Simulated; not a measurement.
Geometry relaxation, with input and output: CH2O (part 2 of 2)

Continued. System: CH2O (disordered cell, 32 atoms in the cell). Method: DFT PBE-D3(BJ), scalar-relativistic, plane waves, PAW, no spin polarisation; cutoff 420 eV, 1×1×1 k-mesh, Fermi–Dirac smearing of 0.02 eV. It belongs to a series of runs on one base structure; here: start relaxed.

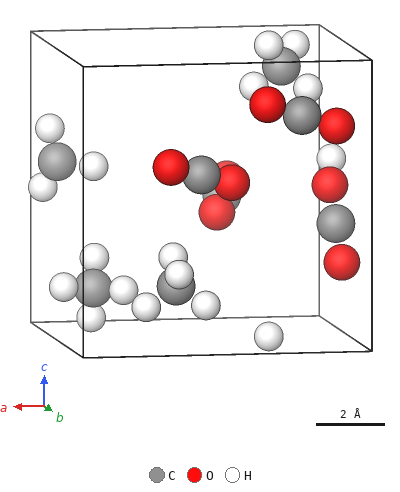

*The geometry at step 7 of the log (spheres-only view of the cell of the calculation, seen at an oblique angle; bonded neighbours outside the cell are drawn too).*

### Output, continued
```
--- Relaxed structure (12 steps of the walk, 12 accepted, 0 SCFs on fresh bases) ---
  F+E_penalty+E_count = -6803.15983021 eV   max|allowed force component| = 2.094e-1 eV/Å
  atoms:
    - { symbol: C, position: [0.5379245184430398, 0.7663994878887401, 0.5799714536721092] }
    - { symbol: O, position: [0.4268298898302027, 0.692479081808055, 0.5667332995254696] }
    - { symbol: O, position: [0.6492930182637362, 0.8395281164742705, 0.592971274005572] }
    - { symbol: C, position: [0.3666996871100521, 0.19032872068097637, 0.45567284250907253] }
    - { symbol: O, position: [0.3461217224293773, 0.07003801360617005, 0.5109629333450032] }
    - { symbol: O, position: [0.38747950573660206, 0.31028545541874053, 0.400203910588417] }
    - { symbol: C, position: [0.21854502802349185, 0.8586954555731147, 0.8197100865965131] }
    - { symbol: O, position: [0.09849783917459946, 0.8336046185096707, 0.7666966211213797] }
    - { symbol: O, position: [0.33858507438616764, 0.8844489694170019, 0.8731729701006568] }
    - { symbol: C, position: [0.07429862377850285, 0.6153167247165683, 0.39195976063343135] }
    - { symbol: O, position: [0.06847284448107897, 0.5498541549638503, 0.5085602478358083] }
    - { symbol: O, position: [0.07957891807251911, 0.68043723087927, 0.2749790215690568] }
    - { symbol: C, position: [0.6210188071033627, 0.6982732117841456, 0.19393533274641633] }
    - { symbol: H, position: [0.7253349493198107, 0.6749032277419683, 0.1288949897964972] }
    - { symbol: H, position: [0.6017543902015577, 0.6060726892987607, 0.27651322881743984] }
    - { symbol: H, position: [0.5233149397454971, 0.7051281724223547, 0.1159709571374457] }
    - { symbol: H, position: [0.634009597926489, 0.8073548091556016, 0.25397205591317523] }
    - { symbol: C, position: [0.8306849361559218, 0.2867893408896978, 0.14471843108703175] }
    - { symbol: H, position: [0.9320068639573627, 0.35989436995404767, 0.15363073105155958] }
    - { symbol: H, position: [0.8366245228744638, 0.22037122328555142, 0.038834701936131255] }
    - { symbol: H, position: [0.7280938942352092, 0.35848107210471264, 0.14326857054792722] }
    - { symbol: H, position: [0.8264214491619182, 0.20911721571060102, 0.24274558211855282] }
    - { symbol: C, position: [0.21999678743145037, 0.4479281847555836, 0.9093149535303373] }
    - { symbol: H, position: [0.2608389497676959, 0.5266595160721342, 0.9977939569009969] }
    - { symbol: H, position: [0.16584930814633655, 0.3490592019403842, 0.9638220016947636] }
    - { symbol: H, position: [0.31676185807109125, 0.4095759681664713, 0.8396334116258297] }
    - { symbol: H, position: [0.136418802863525, 0.5056856170244984, 0.8362967439541857] }
    - { symbol: C, position: [0.9344586703317522, 0.1605778874307418, 0.5769497085448092] }
    - { symbol: H, position: [0.9348939192482815, 0.09405843240396353, 0.682843885417191] }
    - { symbol: H, position: [0.976382451784128, 0.08869016281617023, 0.4834470445253231] }
    - { symbol: H, position: [1.0075938719356403, 0.2613491828944226, 0.5893355697037477] }
    - { symbol: H, position: [0.8175496600091366, 0.1975237842117612, 0.5516366214481502] }
```

### Trajectory as extended XYZ (Å, eV, eV/Å), 7 of the 12 frames kept, from step=1 to step=12
```
32
Lattice="8.7538 0.0000 0.0000 0.0000 8.7538 0.0000 0.0000 0.0000 8.7538" Properties=species:S:1:pos:R:3:forces:R:3 step=1 energy=-6801.73287
C     5.1220    6.8977    4.9278   -0.3674   0.0836   0.3825
O     4.3160    6.5329    4.1490   -0.1709   0.7459   2.0113
O     5.9281    7.2624    5.7065   -0.4087  -0.2642  -0.6520
C     3.1870    1.5282    3.8061    0.0543   0.0708  -0.0355
O     2.5709    0.5880    4.1605    0.5339   0.6364  -0.2879
O     3.8032    2.4685    3.4518   -0.4541  -0.6681   0.2622
C     1.7612    7.6873    6.4585   -0.3803  -0.1414  -0.2130
O     0.7460    7.5602    5.8734    1.2411   0.2286   1.1300
O     2.7764    7.8145    7.0436   -0.4801  -0.0676  -0.3011
C     0.1093    5.3156    3.4987    0.0878   0.0381   0.0766
O     0.4770    5.5823    4.5863   -0.3505  -0.8699  -1.1241
O    -0.2583    5.0488    2.4111    0.5042   0.7703   1.0197
C     5.3719    5.9693    2.0435    0.6323  -0.3128  -0.7364
H     6.2594    5.7011    1.4709    0.0711   0.0105  -0.2400
H     5.2965    5.3255    2.9194    0.1790  -0.2390  -0.4274
H     4.4862    5.8417    1.4217   -0.1821  -0.0002  -0.0769
H     5.4455    7.0088    2.3619    0.1079   0.0529  -0.2604
C     7.5391    2.7962    1.3128   -0.0907  -0.3122  -0.1716
H     8.5450    3.2150    1.3258   -0.1735  -0.1527   0.0020
H     7.3778    2.2677    0.3737   -0.0645  -0.1689  -0.1700
H     6.8097    3.6002    1.4070   -0.0523   0.0161  -0.0195
H     7.4239    2.1020    2.1447   -0.0458  -0.1499   0.1633
C     1.6996    3.8443    8.1969    0.0698  -0.0196  -0.0322
H     2.3165    4.4663    8.8449    0.1319   0.1137   0.1155
H     1.0566    3.2104    8.8068    0.0255  -0.0483  -0.0610
H     2.3407    3.2201    7.5750    0.1406  -0.0989  -0.1198
H     1.0847    4.4805    7.5609   -0.1415   0.0986  -0.1127
C     8.3834    1.2476    5.0083   -0.1564   0.2335   0.0411
H     8.6771    0.7330    5.9228   -0.1576   0.1865  -0.0613
H     8.5517    0.5935    4.1533    0.0315  -0.0960  -0.0667
H     8.9775    2.1540    4.8948    0.0658   0.2247  -0.0431
H     7.3272    1.5101    5.0624   -0.1991   0.0995   0.0079
32
Lattice="8.7538 0.0000 0.0000 0.0000 8.7538 0.0000 0.0000 0.0000 8.7538" Properties=species:S:1:pos:R:3:forces:R:3 step=3 energy=-6802.63443
C     5.0389    6.9345    5.0644    0.1015   0.0662   0.2415
O     4.0847    6.6084    4.4558    0.4972   0.2397   0.6315
O     5.9975    7.2612    5.6708   -0.7726  -0.2739  -0.5700
C     3.2104    1.5412    3.7955   -0.0128  -0.0095  -0.0014
O     2.6228    0.5949    4.1406   -0.1791  -0.3632   0.1174
O     3.7986    2.4860    3.4508    0.2549   0.4254  -0.1482
C     1.8178    7.6651    6.5475    0.4728   0.0100   0.2407
O     0.7827    7.5244    6.0450   -0.6233  -0.1100  -0.1115
O     2.8589    7.8096    7.0598    0.3245   0.0575   0.1871
C     0.1597    5.3099    3.5020    0.0374   0.0253  -0.0029
O     0.4931    5.3585    4.6263   -0.1490  -0.3275  -0.5236
O    -0.1732    5.2598    2.3763    0.2698   0.2607   0.5134
C     5.4078    5.9527    1.9532   -0.1591   0.0633   0.0088
H     6.2768    5.7175    1.3414    0.0343  -0.0036  -0.1781
H     5.3627    5.2729    2.8089    0.0672  -0.0370  -0.0462
H     4.4773    5.8452    1.3835    0.0765  -0.0092  -0.0708
H     5.4768    6.9873    2.3082    0.0601  -0.0359  -0.0602
C     7.4886    2.7174    1.3046   -0.0769  -0.0531   0.0619
H     8.4885    3.1485    1.3361    0.0275  -0.0553  -0.0128
H     7.3454    2.1890    0.3577   -0.0412  -0.0842   0.0063
H     6.7687    3.5362    1.3897   -0.0606  -0.0876  -0.0300
H     7.3719    2.0359    2.1537   -0.0731  -0.0732  -0.0423
C     1.7345    3.8539    8.1658    0.0324   0.0371  -0.0415
H     2.3401    4.4797    8.8323    0.0028  -0.0130  -0.0427
H     1.1010    3.1959    8.7642    0.0321  -0.0219  -0.0203
H     2.3879    3.2417    7.5348    0.0343   0.0548  -0.0320
H     1.0938    4.4866    7.5397    0.0493  -0.0208  -0.0050
C     8.3365    1.3179    4.9915   -0.0086   0.0340  -0.0731
H     8.6115    0.8151    5.9182   -0.0576   0.0813   0.0505
H     8.5281    0.6300    4.1591   -0.0480   0.0797   0.0369
H     8.9449    2.2210    4.8732   -0.0710   0.0590  -0.0245
H     7.2744    1.5756    5.0300   -0.0417   0.0849  -0.0589
32
Lattice="8.7538 0.0000 0.0000 0.0000 8.7538 0.0000 0.0000 0.0000 8.7538" Properties=species:S:1:pos:R:3:forces:R:3 step=5 energy=-6802.95178
C     4.8962    6.7621    5.1370    0.0877   0.0471   0.1072
O     3.9214    6.3887    4.5988    0.2792   0.1028   0.2835
O     5.8753    7.1340    5.6709   -0.4314  -0.1670  -0.2944
C     3.2025    1.6167    3.8270    0.0034   0.0235  -0.0037
O     2.7482    0.5871    4.1521    0.0501   0.0467  -0.0155
O     3.6581    2.6449    3.5020   -0.0308  -0.0442   0.0171
C     1.8833    7.6673    6.7805    0.1812   0.0152   0.1017
O     0.8086    7.4386    6.3898   -0.1284  -0.0253   0.0367
O     2.9599    7.9000    7.1826   -0.0133   0.0026   0.0066
C     0.3322    5.3361    3.4456    0.0388   0.0195   0.0204
O     0.6183    5.2658    4.5808   -0.0928  -0.1160  -0.3543
O     0.0467    5.4037    2.3091    0.1382   0.0857   0.3189
C     5.4266    6.0070    1.8652   -0.0942   0.0459   0.0263
H     6.2875    5.8196    1.2198    0.0179   0.0094  -0.0604
H     5.4119    5.2817    2.6854    0.0325  -0.0180  -0.0371
H     4.4942    5.9115    1.2967    0.0426   0.0027  -0.0234
H     5.4888    7.0228    2.2739    0.0299  -0.0257  -0.0391
C     7.4105    2.6225    1.3237   -0.0318  -0.0169   0.0349
H     8.4075    3.0615    1.4157   -0.0017  -0.0344  -0.0105
H     7.3256    2.1011    0.3642   -0.0130  -0.0250   0.0233
H     6.6715    3.4288    1.3722   -0.0182  -0.0472  -0.0152
H     7.2452    1.9225    2.1502   -0.0258  -0.0196  -0.0425
C     1.7896    3.8760    8.0920    0.0121   0.0065  -0.0236
H     2.3421    4.5190    8.7872   -0.0028  -0.0133  -0.0178
H     1.1927    3.1565    8.6606    0.0206  -0.0024  -0.0086
H     2.4951    3.3350    7.4508    0.0022   0.0382  -0.0046
H     1.1198    4.4856    7.4749    0.0277  -0.0095  -0.0072
C     8.2896    1.3782    4.9733    0.0289   0.0058  -0.0318
H     8.5089    0.8252    5.8899   -0.0305   0.0266   0.0041
H     8.5152    0.7379    4.1123   -0.0230   0.0392   0.0353
H     8.9062    2.2839    4.9328   -0.0433   0.0105  -0.0014
H     7.2299    1.6528    4.9637   -0.0133   0.0363  -0.0262
32
Lattice="8.7538 0.0000 0.0000 0.0000 8.7538 0.0000 0.0000 0.0000 8.7538" Properties=species:S:1:pos:R:3:forces:R:3 step=7 energy=-6803.08427
C     4.7939    6.6813    5.1591   -0.0283  -0.0248  -0.0239
O     3.7804    6.1659    4.8426    0.7709   0.3753   0.2613
O     5.8104    7.1905    5.4699   -0.7594  -0.3641  -0.2555
C     3.2581    1.6673    3.8951    0.0071   0.0319  -0.0026
O     2.9164    0.6068    4.2608    0.0623   0.1327  -0.0384
O     3.6015    2.7259    3.5290   -0.0625  -0.1600   0.0538
C     1.9121    7.6228    6.9977   -0.0867  -0.0291  -0.0024
O     0.8236    7.4111    6.6311   -0.0714  -0.0205  -0.0222
O     2.9991    7.8383    7.3733    0.1584   0.0391   0.0693
C     0.4674    5.3217    3.4358    0.0155  -0.0034   0.0176
O     0.5860    4.9808    4.5614   -0.1290   0.3180  -1.1606
O     0.3467    5.6575    2.3078    0.1427  -0.3092   1.1412
C     5.4516    6.0672    1.7566   -0.0093   0.0016  -0.0202
H     6.3248    5.8930    1.1203    0.0134  -0.0003  -0.0055
H     5.3992    5.2922    2.5286   -0.0029  -0.0096  -0.0002
H     4.5403    6.0330    1.1497    0.0010   0.0126   0.0041
H     5.5406    7.0538    2.2244   -0.0046   0.0115   0.0020
C     7.3160    2.5142    1.3063   -0.0209  -0.0085  -0.0192
H     8.2971    2.9884    1.4152   -0.0105   0.0066   0.0081
H     7.2796    1.9715    0.3557   -0.0029   0.0022  -0.0043
H     6.5385    3.2854    1.3169    0.0125  -0.0151  -0.0042
H     7.1516    1.8156    2.1326    0.0012  -0.0084   0.0145
C     1.8625    3.9069    8.0243    0.0181  -0.0075  -0.0072
H     2.3644    4.5625    8.7443    0.0034   0.0067   0.0095
H     1.3104    3.1318    8.5664    0.0085   0.0028  -0.0152
H     2.6104    3.4383    7.3748   -0.0039   0.0089   0.0000
H     1.1639    4.4904    7.4158   -0.0052  -0.0032  -0.0077
C     8.2150    1.4525    4.9970   -0.0495   0.0041   0.0048
H     8.3345    0.9010    5.9356   -0.0159   0.0116  -0.0415
H     8.5334    0.8170    4.1623   -0.0066   0.0150   0.0370
H     8.8202    2.3654    5.0232   -0.0086  -0.0041   0.0021
H     7.1594    1.7238    4.8670    0.0632  -0.0128   0.0056
32
Lattice="8.7538 0.0000 0.0000 0.0000 8.7538 0.0000 0.0000 0.0000 8.7538" Properties=species:S:1:pos:R:3:forces:R:3 step=8 energy=-6803.13662
C     4.7396    6.6816    5.1311    0.0168   0.0042  -0.0048
O     3.7525    6.0885    4.9182   -0.0134  -0.0068   0.0122
O     5.7298    7.2681    5.3405   -0.0143   0.0073  -0.0192
C     3.2625    1.6639    3.9341   -0.0026  -0.0044   0.0028
O     2.9965    0.6019    4.3509    0.0151   0.0190   0.0019
O     3.5301    2.7232    3.5160   -0.0145  -0.0159   0.0071
C     1.9208    7.5876    7.0744   -0.0162  -0.0061   0.0063
O     0.8471    7.3670    6.6682    0.0109  -0.0033   0.0053
O     2.9941    7.8134    7.4867    0.0021  -0.0046   0.0092
C     0.5356    5.3399    3.4337    0.0098   0.0018   0.0199
O     0.5801    4.8923    4.5142   -0.0074   0.0048  -0.0682
O     0.4874    5.7835    2.3507    0.0196   0.0003   0.0466
C     5.4469    6.0883    1.7375    0.0091   0.0057  -0.0040
H     6.3378    5.9051    1.1274   -0.0047   0.0013   0.0015
H     5.3535    5.3012    2.4942   -0.0076   0.0004  -0.0087
H     4.5560    6.0859    1.1004    0.0013   0.0025  -0.0029
H     5.5422    7.0651    2.2248   -0.0006   0.0000   0.0013
C     7.2920    2.5117    1.2879    0.0047  -0.0073   0.0066
H     8.2359    3.0585    1.3878   -0.0037   0.0074  -0.0044
H     7.2982    1.9453    0.3506   -0.0004  -0.0001  -0.0053
H     6.4612    3.2244    1.2789   -0.0081  -0.0016  -0.0038
H     7.1771    1.8241    2.1320   -0.0012  -0.0047   0.0020
C     1.8895    3.9134    7.9907    0.0035   0.0008  -0.0048
H     2.3336    4.5933    8.7266   -0.0027  -0.0013  -0.0045
H     1.3690    3.1051    8.5157    0.0050  -0.0017  -0.0075
H     2.6791    3.4911    7.3593    0.0039   0.0084   0.0034
H     1.1746    4.4574    7.3644    0.0038  -0.0021   0.0029
C     8.1997    1.4395    5.0173    0.0016   0.0029   0.0002
H     8.2758    0.8792    5.9538   -0.0063  -0.0060   0.0033
H     8.5298    0.8013    4.1906    0.0042  -0.0038   0.0018
H     8.8233    2.3382    5.0675    0.0048   0.0018   0.0069
H     7.1578    1.7350    4.8546   -0.0126   0.0014  -0.0028
32
Lattice="8.7538 0.0000 0.0000 0.0000 8.7538 0.0000 0.0000 0.0000 8.7538" Properties=species:S:1:pos:R:3:forces:R:3 step=10 energy=-6803.14098
C     4.6976    6.7118    5.1059    0.0301   0.0043  -0.0004
O     3.7246    6.0521    5.0199    0.5941   0.4028   0.0401
O     5.6732    7.3644    5.1903   -0.6155  -0.4090  -0.0549
C     3.2537    1.6523    3.9721   -0.0076  -0.0167  -0.0008
O     3.0832    0.5934    4.4574    0.0783   0.5490  -0.2396
O     3.4260    2.7080    3.4848   -0.0930  -0.5260   0.2468
C     1.9195    7.5433    7.1242    0.0355   0.0089   0.0137
O     0.8610    7.3354    6.6698    0.1271   0.0161   0.0592
O     2.9784    7.7573    7.5819   -0.1663  -0.0343  -0.0508
C     0.5984    5.3613    3.4322    0.0019   0.0022   0.0150
O     0.5653    4.8066    4.4682    0.0158   0.2754  -0.5367
O     0.6262    5.9132    2.3932    0.0034  -0.2650   0.5213
C     5.4436    6.1038    1.7179   -0.0274  -0.0015  -0.0013
H     6.3503    5.9106    1.1340   -0.0165  -0.0059   0.0028
H     5.3051    5.3021    2.4543   -0.0005   0.0332  -0.0340
H     4.5739    6.1387    1.0504    0.0449  -0.0018   0.0245
H     5.5484    7.0678    2.2293   -0.0059  -0.0196  -0.0047
C     7.2771    2.5139    1.2729    0.0081   0.0746   0.0287
H     8.1843    3.1294    1.3581   -0.1064  -0.0681  -0.0218
H     7.3180    1.9302    0.3458    0.0055   0.0304   0.0227
H     6.3952    3.1691    1.2546    0.0931  -0.0808   0.0061
H     7.2152    1.8337    2.1311   -0.0022   0.0458  -0.0410
C     1.9127    3.9183    7.9685    0.0289  -0.0182   0.0068
H     2.3015    4.6126    8.7247   -0.0223  -0.0440  -0.0410
H     1.4207    3.0757    8.4696    0.0306   0.0356  -0.0187
H     2.7414    3.5454    7.3525   -0.0509   0.0367   0.0418
H     1.1856    4.4321    7.3298    0.0215  -0.0090   0.0065
C     8.1883    1.4196    5.0383   -0.0157  -0.0020   0.0203
H     8.2267    0.8450    5.9702   -0.0074   0.0203  -0.0342
H     8.5350    0.7857    4.2142   -0.0037   0.0043   0.0106
H     8.8237    2.3086    5.1184   -0.0164  -0.0249   0.0062
H     7.1549    1.7324    4.8460    0.0392  -0.0128   0.0065
32
Lattice="8.7538 0.0000 0.0000 0.0000 8.7538 0.0000 0.0000 0.0000 8.7538" Properties=species:S:1:pos:R:3:forces:R:3 step=12 energy=-6803.15983
C     4.7089    6.7089    5.0770    0.0068  -0.0020  -0.0034
O     3.7364    6.0618    4.9611    0.1939   0.1430   0.0350
O     5.6838    7.3491    5.1908   -0.2094  -0.1273  -0.0271
C     3.2100    1.6661    3.9889   -0.0085  -0.0098   0.0007
O     3.0299    0.6131    4.4729    0.0269   0.1490  -0.0568
O     3.3919    2.7162    3.5033   -0.0306  -0.1393   0.0654
C     1.9131    7.5169    7.1756    0.0155   0.0074   0.0084
O     0.8622    7.2972    6.7115    0.0394   0.0071   0.0181
O     2.9639    7.7423    7.6436   -0.0560  -0.0247  -0.0285
C     0.6504    5.3864    3.4311    0.0105  -0.0006   0.0156
O     0.5994    4.8133    4.4518    0.0023   0.0910  -0.1920
O     0.6966    5.9564    2.4071    0.0060  -0.0872   0.1772
C     5.4363    6.1126    1.6977   -0.0100  -0.0076   0.0002
H     6.3495    5.9080    1.1283   -0.0090  -0.0038  -0.0005
H     5.2676    5.3055    2.4205   -0.0001   0.0153  -0.0176
H     4.5810    6.1726    1.0152    0.0201   0.0042   0.0066
H     5.5500    7.0674    2.2232   -0.0030  -0.0049  -0.0038
C     7.2717    2.5105    1.2668    0.0053   0.0156   0.0121
H     8.1586    3.1505    1.3449   -0.0193  -0.0131  -0.0084
H     7.3237    1.9291    0.3400    0.0030   0.0069  -0.0012
H     6.3736    3.1381    1.2541    0.0118  -0.0195   0.0025
H     7.2343    1.8306    2.1250    0.0005   0.0150  -0.0106
C     1.9258    3.9211    7.9600    0.0094  -0.0107   0.0048
H     2.2833    4.6103    8.7345   -0.0099  -0.0205  -0.0149
H     1.4518    3.0556    8.4371    0.0174   0.0157  -0.0077
H     2.7729    3.5854    7.3500   -0.0195   0.0166   0.0175
H     1.1942    4.4267    7.3208    0.0083  -0.0038  -0.0012
C     8.1801    1.4057    5.0505   -0.0080  -0.0010   0.0080
H     8.1839    0.8234    5.9775   -0.0016   0.0011  -0.0112
H     8.5471    0.7764    4.2320    0.0000  -0.0004   0.0066
H     8.8203    2.2878    5.1589   -0.0078  -0.0086   0.0044
H     7.1567    1.7291    4.8289    0.0154  -0.0030   0.0018
```

### Key numbers

| quantity | value |
| --- | --- |
| outcome | converged |
| electrons treated | 96 |
| free energy | −6803.1598 eV |
| Fermi energy | −2.762 eV |
| final volume | 670.80 Å³ |
| largest force (length of the vector) at the end | 0.247 eV/Å |
| hardware | 1 thread of Arm Neoverse V1, 24 GiB of memory available, shared host |
| wall time | 51 s |
| peak memory | 0.52 GiB |

The input asks for low accuracy. The k-point mesh may be coarse for a cell of this size, so the results may not be converged.
